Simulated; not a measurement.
# K2Si2Bi2O (element-swapped structure): how the settings move a single-point run, part 2 of 2

Question: which choices in the input matter for K2Si2Bi2O (element-swapped structure)?

Reference level DFT r2SCAN, plane waves, PAW, scalar-relativistic, no spin polarisation.

### 5 Changed: mp_grid.grid [2, 2, 2], eigensolver.kind davidson

File input.yaml:

```yaml
crystal:
  lattice:
    - [2.845334, 4.928259, 0.0]
    - [-2.845334, 4.928259, 0.0]
    - [0.0, 0.0, 7.671787]
  atoms:
    - { symbol: Si, position: [0.0, 0.0, 0.28] }
    - { symbol: Si, position: [0.0, 0.0, 0.72] }
    - { symbol: O, position: [0.0, 0.0, 0.5] }
    - { symbol: K, position: [0.3333, 0.3334, 0.5] }
    - { symbol: K, position: [0.6667, 0.6666, 0.5] }
    - { symbol: Bi, position: [0.3333, 0.3334, 0.0] }
    - { symbol: Bi, position: [0.6667, 0.6666, 0.0] }
  symmetry: { tolerance: 0.0003 }
kpoints:
  mp_grid: { grid: [2, 2, 2], shift: [0, 0, 0] }
magnetization:
  spin_polarized: false
scf:
  occupations: { method: methfessel_paxton, width: 0.1019 }
  eigensolver: { kind: davidson }
hamiltonian:
  pseudopotentials: { kind: paw }
  xc: r2scan
basis:
  ecutwfc: 500
output:
  forces: true
  stress: true
  eigenvalues: true
```

The run is started by

```
> dft run input.yaml --threads 1 --pin off --max-ram 2560MiB --backend cpu --events-out ev --progress --plain --runs-dir out
```

What it wrote:

```text
Warning: the atoms were moved onto the symmetric positions of the space group found under crystal.symmetry.tolerance 3.0e-4 (fractional; no operation is sought that the atoms, as they stand in a round, miss by more than twice it, and no atom is moved by as much as it), and the run uses the moved positions. Before a round's move an operation carried an atom to 5.69e-4 Å from where it should land, the largest such distance. Atom 3 (counting from 0) moved farthest, by 3.29e-4 Å; the longest move in fractions of the cell, of whichever atom, is 0.24 of the tolerance, in 1 round. To run the atoms as typed, lower crystal.symmetry.tolerance until the operations that they miss are no longer found, or set crystal.symmetry.detect: false (a key that needs symmetry detection or time reversal refuses this as the deck is read). The positions used, in the order of the run's atom list: position: [0.0, 0.0, 0.28]; position: [0.0, 0.0, 0.72]; position: [0.0, 0.0, 0.5]; position: [0.3333333333333333, 0.3333333333333333, 0.5]; position: [0.6666666666666666, 0.6666666666666666, 0.5]; position: [0.3333333333333333, 0.3333333333333333, 0.0]; position: [0.6666666666666666, 0.6666666666666666, 0.0]; The lattice was moved too: crystal.lattice misses the space group found at crystal.symmetry.tolerance 3.0e-4 in a digit that the deck types, which is why this is a warning: making the lattice exact moves one of its numbers by a whole unit of that number's last typed decimal, or more. The operation that it misses by the most changes a squared length by the fraction 1.42e-6. The run uses the lattice that is a stretch of the typed one, with no rotation, onto the one that keeps every operation to a double's rounding (on a very oblique basis the stretch itself rounds by more); the deck's lattice vector that moved farthest moved by 2.34e-6 Å. To run the lattice as typed, set crystal.symmetry.tolerance under 1.42e-6, the least fraction by which an operation that the lattice misses changes a squared length (the same key also sets how far an atom may lie from its image, so lowering it can lose operations that the atoms keep only within it), or set crystal.symmetry.detect: false, as for the atoms. crystal.lattice made exact, in Å and degrees: [[2.8453328301433385, 4.928261026252008, 0.0], [-2.8453328301433385, 4.928261026252008, 0.0], [0.0, 0.0, 7.671787]]. Pasted over the deck's crystal.lattice, beside positions in fractional coordinates, it runs the same cell (given as lengths and angles, that cell in the form's own orientation, a rigid turn of the misfit's size from the one run here, for which a checkpoint.post_process_only pass over this run's state can be refused: where this run relaxes nothing, give such a pass this deck's own crystal.lattice, as typed; behind a relaxation, as crystal.lattice, the state's own cell, identity.cell in its checkpoint.json), and a matrix so pasted ends this notice, except on a very skew basis of the lattice, where the rounding of the pasted numbers themselves can read as a misfit: the cell is then moved again, and that move is told again. The lattice as run is in this notice's lattice.as_run_ang field (Run.prep()["deck_notices"] in Python, the deck_notice line of an events file, deck_notices of dft run --dry-run=json, or deck_notices in record.json in the deck's checkpoint.write directory).
Warning: RAYON_NUM_THREADS=1 ignored (pool sized by the plan → 1); use --threads N
Engine: dft, aarch64-unknown-linux-gnu
Pseudopotentials: kind: paw
Pseudopotential: Si, paw, valence charge 4, recommended cutoff 500 eV (meta_gga), Si.paw
Pseudopotential: O, paw, valence charge 6, recommended cutoff 500 eV (meta_gga), O.paw
Pseudopotential: K, paw, valence charge 9, recommended cutoff 500 eV (meta_gga), K.paw
Pseudopotential: Bi, paw, valence charge 15, recommended cutoff 500 eV (meta_gga), Bi.paw
Functional definition: r2SCAN
  parameter k0 = 0.174
  parameter k1 = 0.065
  parameter a1 = 4.9479
  exchange = r2scan_x(k0 = k0, k1 = k1, a1 = a1)
  correlation = r2scan_c
Crystal: 7 atoms, lattice volume = 215.156 Å³
Basis set: ecut = 500 eV, 5469 PW (Γ), exchange–correlation on 180×180×240 points (64 copies of the dense FFT grid, shifted against one another)
Bands: 38, of which v1, the nominal top of the filled ones, is band 31 counted from 1 (30 counted from 0)
Symmetry: 24 space group operations
Space group: P6/mmm (ITA 191), of the structure as read, at distance tolerance 1.8e-3 Å
k-points: 4 of 8
Non-local potential: Si, projectors of the file, l = 0: 2, l = 1: 2, l = 2: 2
Non-local potential: O, projectors of the file, l = 0: 2, l = 1: 2, l = 2: 1
Non-local potential: K, projectors of the file, l = 0: 3, l = 1: 2, l = 2: 2
Non-local potential: Bi, projectors of the file, l = 0: 2, l = 1: 2, l = 2: 2, l = 3: 2
PAW form: soft (Blöchl's): semilocal exchange-correlation on the pseudo side does not see the compensation charge
PAW frozen core: Si, regenerated for the run's functional (the file was generated under x = pbe(κ = 0.804, μ = 0.2195149727645171), c = pbe(β = 0.06672455060314922))
PAW frozen core: O, regenerated for the run's functional (the file was generated under x = pbe(κ = 0.804, μ = 0.2195149727645171), c = pbe(β = 0.06672455060314922))
PAW frozen core: K, regenerated for the run's functional (the file was generated under x = pbe(κ = 0.804, μ = 0.2195149727645171), c = pbe(β = 0.06672455060314922))
PAW frozen core: Bi, regenerated for the run's functional (the file was generated under x = pbe(κ = 0.804, μ = 0.2195149727645171), c = pbe(β = 0.06672455060314922))
PAW one-centre angular grid: Si, 302 points (default); XC on 160 Gauss nodes
PAW one-centre angular grid: O, 302 points (default); XC on 160 Gauss nodes
PAW one-centre angular grid: K, 302 points (default); XC on 160 Gauss nodes
PAW one-centre angular grid: Bi, 590 points (default); XC on 160 Gauss nodes
Initial density: superposition of atomic densities (neutral atoms: chi_scale 0, normalization atom), corrected by the library's trained network
Initial wavefunctions: pseudopotential atomic-orbital guess
Functional: x = r2scan, c = r2scan; τ floored in thin density (d = 2e-4 eV/Å³)
SCF iter   1: F=—  HF=-29751.207514 eV  |F-HF|=—  |Δ(HF+E_count)|=         —  Δρ=8.31e-3  dr2=8.74e-1  dr2_τ=8.19e-2  ethr=1.77e-3  ⟨swp⟩=10.5  Hψ=686  notcnv=0
preconditioner: auto → Resta (q_TF=auto, 2.217 Å⁻¹)  ε∞=3.9  [insulator: Δε(μ)=0.224 eV  Ē_g=7.339 eV  σ=0.102 eV  W_gap=0.93  n_scr=40 (ndim 8)  ℏωp=12.4 eV  f_vac=0.000  D(μ)=2.35/eV (n_scr^D=8)  ε∞_Penn≈3.9]
SCF iter   2: F=—  HF=-29751.140123 eV  |F-HF|=—  |Δ(HF+E_count)|=   6.74e-2  S|Δr|=    0.00e0  Δρ=4.51e-3  dr2=1.30e-1  dr2_τ=4.33e-3  ethr=1.41e-3  ⟨swp⟩=5.8  Hψ=362  notcnv=0
SCF iter   3: F=—  HF=-29751.134538 eV  |F-HF|=—  |Δ(HF+E_count)|=   5.59e-3  S|Δr|=    0.00e0  Δρ=2.22e-3  dr2=3.31e-2  dr2_τ=2.35e-4  ethr=2.10e-4  ⟨swp⟩=4.5  Hψ=345  notcnv=0  defer=2
SCF iter   4: F=—  HF=-29751.135002 eV  |F-HF|=—  |Δ(HF+E_count)|=   4.65e-4  S|Δr|=    0.00e0  Δρ=1.89e-3  dr2=2.69e-2  dr2_τ=2.43e-4  ethr=5.33e-5  ⟨swp⟩=4.5  Hψ=350  notcnv=0
automatic band count: iteration 4 solves 37 bands in place of 38: the levels show a gap, and the empty bands left out lie too high to hold charge; the band table lists the bands solved (type scf.n_extra_bands for more)
SCF iter   5: F=—  HF=-29751.133223 eV  |F-HF|=—  |Δ(HF+E_count)|=   1.78e-3  S|Δr|=    0.00e0  Δρ=1.02e-3  dr2=6.63e-3  dr2_τ=1.69e-4  ethr=4.34e-5  ⟨swp⟩=3.2  Hψ=295  notcnv=0
iter 6 solved again at ethr=2.91e-7 eV; its pass at ethr=1.07e-5 eV (dr2=1.80e-4 eV) is discarded
SCF iter   6: F=—  HF=-29751.132770 eV  |F-HF|=—  |Δ(HF+E_count)|=   4.54e-4  S|Δr|=    0.00e0  Δρ=2.36e-4  dr2=1.91e-4  dr2_τ=9.45e-6  ethr=2.91e-7  ⟨swp⟩=5.0  Hψ=663  notcnv=0
SCF iter   7: F=—  HF=-29751.132788 eV  |F-HF|=—  |Δ(HF+E_count)|=   1.83e-5  S|Δr|=    0.00e0  Δρ=1.23e-4  dr2=7.27e-5  dr2_τ=1.90e-6  ethr=2.91e-7  ⟨swp⟩=3.0  Hψ=295  notcnv=0
SCF iter   8: F=—  HF=-29751.132785 eV  |F-HF|=—  |Δ(HF+E_count)|=   2.75e-6  S|Δr|=    0.00e0  Δρ=8.13e-5  dr2=4.85e-5  dr2_τ=1.30e-7  ethr=1.17e-7  ⟨swp⟩=2.0  Hψ=275  notcnv=0
SCF iter   9: F=—  HF=-29751.132781 eV  |F-HF|=—  |Δ(HF+E_count)|=   4.34e-6  S|Δr|=    0.00e0  Δρ=2.60e-5  dr2=5.03e-6  dr2_τ=1.47e-8  ethr=7.83e-8  ⟨swp⟩=2.2  Hψ=276  notcnv=0
iter 10 closing phase opened: the close's accurate solve read dr2=1.06e-7 eV against 1.00e-7 eV; the close is withheld, and while its budget lasts the loop goes on, solving accurately
SCF iter  10: F=-29751.132781 eV  HF=-29751.132781 eV  |F-HF|=5.17e-8  |Δ(HF+E_count)|=   2.09e-7  S|Δr|=    0.00e0  Δρ=3.99e-6  dr2=8.49e-8  dr2_τ=1.22e-9  ethr=8.11e-9  ⟨swp⟩=4.2  Hψ=857  notcnv=0
SCF iter  11: F=—  HF=-29751.132781 eV  |F-HF|=—  |Δ(HF+E_count)|=   4.98e-8  S|Δr|=    0.00e0  Δρ=5.02e-6  dr2=1.06e-7  dr2_τ=3.61e-9  ethr=1.00e-12  ⟨swp⟩=1.0  Hψ=148  notcnv=0
SCF iter  12: F=-29751.132781 eV  HF=-29751.132781 eV  |F-HF|=1.33e-8  |Δ(HF+E_count)|=   1.15e-8  S|Δr|=    0.00e0  Δρ=1.40e-6  dr2=1.82e-8  dr2_τ=9.18e-11  ethr=1.00e-12  ⟨swp⟩=4.5  Hψ=422  notcnv=0
the search or the solves at the SCF's close may have found levels that the self-consistency loop had missed (the run counts none). By its estimate they hold under 1e-12 electrons; where the run keeps them, the occupations were computed again with them
SCF 1 converged in 12 iterations: F = -29751.132781 eV  dr2 = 1.82e-8
  Residual-converged pass: the last iteration was solved by the pass's rule, and is the pass (adopted: true)  max |occ|·‖R‖ = 6.6e-6 eV (tolerance 6.7e-6 eV)  dr2=1.82e-8  dr2_τ=9.18e-11  dr2_onsite=2.86e-10
SCF converged after 12 iterations
Stability not checked: this state was not tested for a lower state beside it, because cold or Methfessel-Paxton smearing, or corrected tetrahedra, fill the levels in a way that the test cannot read (fill_not_monotonic; see scf.lower_state_search)
Free energy (F): -29751.132781 eV
Harris-Foulkes:  -29751.132781 eV  (|F-HF|=1.33e-8)
Internal energy: -29751.118062 eV  (E = F + TS)
E sigma→0 (E₀):  -29751.129101 eV
Entropy (-TS):   -0.014719 eV (-2.103 meV/atom)
Fermi energy:    5.959070 eV
Step filling:    the computed levels leave a gap of 0.0041 eV = 0.0 smearing widths at the electron count; against every level under it full and every level over it empty, smearing changes F+E_penalty+E_count by -13.902 meV and its σ→0 estimate by -10.222 meV
--- Per-component energies (eV) ---
  E_band       = -591.285571
  E_kinetic    = 1358.598570
  E_local      = -5348.247889  (includes V_loc(G=0)·N_el)
  E_nonlocal   = 1245.056424
  E_hartree    = 1831.746224
  E_xc         = -718.712437
  E_vxc        = -882.113804  (∫ρ·V_xc dr)
  E_paw        = -24151.524533  (= ΣΔE_a)
  E_vpaw       = -683.690743  (= ΣTr[D̂ρ^β])
  E_aug_tail   = 0.000482  (compensation charges beyond the density's cutoff)
  E_vtau       = 55.622076  (kinetic-family band-sum trace: ∫τ·v_τ [+ j·A + Jᵃ·Aᵃ] dr)
  E_ewald      = -3969.208820
  E_core_change = 1.173917  (= ΣΔE_core)
  E_smearing   = -0.014719  (= −TS)
  E_closure    = 0.000000  (closes the sum)
  Σ components = -29751.132781   (vs F -29751.132781, Δ=0.00e0)
--- Forces (eV/Å), atoms counted from 1 ---
  atom   1  Si    -0.00000000    -0.00000000    -1.25577850
  atom   2  Si     0.00000000     0.00000000     1.25577850
  atom   3  O      0.00000000     0.00000000     0.00000000
  atom   4  K      0.00000000    -0.00000000    -0.00000000
  atom   5  K      0.00000000     0.00000000     0.00000000
  atom   6  Bi     0.00000000    -0.00000000    -0.00000000
  atom   7  Bi     0.00000000     0.00000000     0.00000000
  max |Σ_I F_I| component: 3.67e-17 eV/Å
--- Stress (GPa, compression-positive) ---
       -1.881824       0.000000       0.000000
       -0.000000      -1.881824      -0.000000
        0.000000      -0.000000      -2.017771
  P = ⅓ Tr σ = -1.9271 GPa (-19.271 kbar)
--- Band table (eV) ---
  k-point 0: bands = ["-27.7428", "-27.5992", "-17.3388", "-17.1183", "-17.1183", "-17.0578", "-17.0320", "-17.0320", "-17.0244", "-17.0244", "-16.9697", "-16.9697", "-16.9388", "-10.7524", "-10.7524", "-10.3057", "-10.2476", "-10.2476", "-10.1371", "-5.7049", "-5.4134", "-2.6562", "-1.0866", "-1.0866", "0.5051", "1.4995", "4.1080", "4.1080", "5.4161", "5.8688", "5.8688", "5.9385", "5.9385", "6.4803", "7.2415", "9.2096", "9.2096"]
  k-point 1: bands = ["-27.7428", "-27.5992", "-17.3387", "-17.1183", "-17.1183", "-17.0581", "-17.0320", "-17.0320", "-17.0244", "-17.0244", "-16.9697", "-16.9697", "-16.9391", "-10.7523", "-10.7523", "-10.3086", "-10.2476", "-10.2476", "-10.1371", "-5.8103", "-5.2535", "-2.6420", "-1.0841", "-1.0841", "0.0971", "1.9773", "4.0874", "4.0874", "4.8871", "5.2144", "5.2144", "6.9129", "7.0307", "7.0307", "7.2711", "8.7533", "8.8356"]
  k-point 2: bands = ["-27.6952", "-27.6474", "-17.3454", "-17.1623", "-17.1528", "-17.0750", "-17.0367", "-17.0163", "-16.9861", "-16.9776", "-16.9650", "-16.9574", "-16.9528", "-10.8134", "-10.6246", "-10.3626", "-10.2464", "-10.1921", "-10.1829", "-5.4191", "-4.8942", "-3.9952", "-1.1343", "-1.0594", "0.2155", "2.0125", "3.2268", "3.7563", "5.4129", "5.5351", "5.9082", "6.1312", "7.7392", "7.7877", "8.1662", "8.5313", "8.7494"]
  k-point 3: bands = ["-27.6952", "-27.6474", "-17.3454", "-17.1623", "-17.1528", "-17.0751", "-17.0367", "-17.0162", "-16.9861", "-16.9776", "-16.9651", "-16.9576", "-16.9529", "-10.8133", "-10.6245", "-10.3625", "-10.2479", "-10.1928", "-10.1829", "-5.4387", "-4.8740", "-3.9558", "-1.1586", "-1.0541", "0.5597", "1.3901", "3.0650", "3.8247", "5.5140", "5.6003", "5.9344", "6.5091", "6.8085", "8.2791", "8.6517", "8.9414", "9.0059"]
```

Run time: 12 s. Hardware: 1 thread of Arm Neoverse V2, shared host; peak memory 0.94 GiB.

Changing the k-point mesh and solver moves the energy by +39.6 meV/atom, and the largest force goes from 1.00 to 1.26 eV/Å. Sampling errors of the energy have no fixed sign. Of the settings changed, the mesh is the one that moves energies this far. These settings are too coarse to quote as the system's properties.

### 6 Variant: accuracy low

File input.yaml:

```yaml
crystal:
  lattice:
    - [2.845334, 4.928259, 0.0]
    - [-2.845334, 4.928259, 0.0]
    - [0.0, 0.0, 7.671787]
  atoms:
    - { symbol: Si, position: [0.0, 0.0, 0.28] }
    - { symbol: Si, position: [0.0, 0.0, 0.72] }
    - { symbol: O, position: [0.0, 0.0, 0.5] }
    - { symbol: K, position: [0.3333, 0.3334, 0.5] }
    - { symbol: K, position: [0.6667, 0.6666, 0.5] }
    - { symbol: Bi, position: [0.3333, 0.3334, 0.0] }
    - { symbol: Bi, position: [0.6667, 0.6666, 0.0] }
  symmetry: { tolerance: 0.0003 }
kpoints:
  mp_grid: { grid: [4, 4, 3], shift: [0, 0, 0] }
magnetization:
  spin_polarized: false
scf:
  occupations: { method: methfessel_paxton, width: 0.1019 }
hamiltonian:
  pseudopotentials: { kind: paw }
  xc: r2scan
basis:
  ecutwfc: 500
output:
  forces: true
  stress: true
  eigenvalues: true
accuracy: low
```

The run is started by

```
> dft run input.yaml --threads 1 --pin off --max-ram 2560MiB --backend cpu --events-out ev --progress --plain --runs-dir out
```

What it wrote, cut to the lines that bear on the results:

```text
Warning: the atoms were moved onto the symmetric positions of the space group found under crystal.symmetry.tolerance 3.0e-4 (fractional; no operation is sought that the atoms, as they stand in a round, miss by more than twice it, and no atom is moved by as much as it), and the run uses [...]
settings of this run that can trade accuracy for cost: accuracy: low. Do not mix this run's numbers with those of runs without the same settings; the input reference describes each key
Warning: RAYON_NUM_THREADS=1 ignored (pool sized by the plan → 1); use --threads N
[...]
Pseudopotentials: kind: paw
Pseudopotential: Si, paw, valence charge 4, recommended cutoff 500 eV (meta_gga), Si.paw
Pseudopotential: O, paw, valence charge 6, recommended cutoff 500 eV (meta_gga), O.paw
Pseudopotential: K, paw, valence charge 9, recommended cutoff 500 eV (meta_gga), K.paw
Pseudopotential: Bi, paw, valence charge 15, recommended cutoff 500 eV (meta_gga), Bi.paw
Functional definition: r2SCAN
[...]
Crystal: 7 atoms, lattice volume = 215.156 Å³
[...]
Free energy (F): -29751.410155 eV
[...]
E sigma→0 (E₀):  -29751.411306 eV
Entropy (-TS):   0.004604 eV (0.658 meV/atom)
Fermi energy:    6.211158 eV
[...]
--- Forces (eV/Å), atoms counted from 1 ---
  atom   1  Si     0.00000000    -0.00000000    -1.00205616
  atom   2  Si     0.00000000     0.00000000     1.00205616
  atom   3  O      0.00000000     0.00000000     0.00000000
  atom   4  K      0.00000000    -0.00000000    -0.00000000
  atom   5  K      0.00000000     0.00000000     0.00000000
  atom   6  Bi     0.00000000     0.00000000    -0.00000000
  atom   7  Bi     0.00000000     0.00000000     0.00000000
[...]
--- Stress (GPa, compression-positive) ---
       -1.983719      -0.000000       0.000000
       -0.000000      -1.983719      -0.000000
        0.000000      -0.000000      -2.239547
  P = ⅓ Tr σ = -2.0690 GPa (-20.690 kbar)
--- Band table (eV; the first three rows and the last of 8) ---
[...]
settings of this run that can trade accuracy for cost: accuracy: low. Do not mix this run's numbers with those of runs without the same settings; the input reference describes each key
```

Wall time 9.7 s (1 thread of Arm Neoverse V2, shared host); peak memory 0.68 GiB.

Changing the accuracy level hardly moves the energy: 0.0 meV/atom.

### 7 Comparison

The summary covers parts 1 to 2.

```tsv
run	ending	energy change	pressure (GPa)	gap (eV)	abs. moment (μB)	force (eV/Å)	cycles	time
reference	converged	0	-2.1	0.00	0.00	1.00	8	12 s
1: mp_grid.grid [2, 2, 2]	converged	+39.6 meV/atom	-1.9	0.00	0.00	1.26	9	8 s
2: starting moments, spin_polarized true	converged	-0.1 meV/atom	-2.0	-	0.38	1.00	40	2.5 min
3: mp_grid.grid [2, 2, 2], eigensolver.kind davidson	converged	+39.6 meV/atom	-1.9	0.00	0.00	1.26	12	12 s
4: accuracy low	converged	0.0 meV/atom	-2.1	0.00	0.00	1.00	8	9.7 s
```

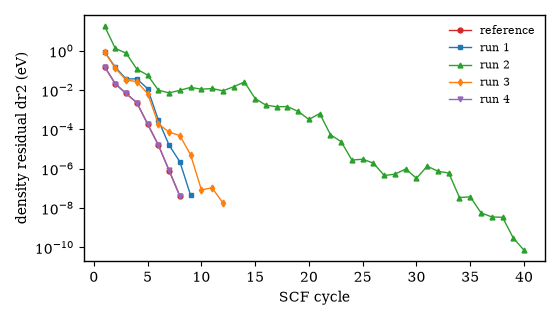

Residual by cycle in the longest SCF loop of each run; runs are numbered as in the table.

**Reading.** Of the converged runs whose energies compare with the reference's, «mp_grid.grid [2, 2, 2]» moves the energy most (+39.6 meV/atom) and «accuracy low» least (0.0 meV/atom). Of the variants the dearest is «starting moments, spin_polarized true» (2.5 min), the cheapest «mp_grid.grid [2, 2, 2]» (8 s), on a shared host.

The reference has limits of its own: its mesh is coarse for a cell with so small a gap or none; the structure is made up and not relaxed.
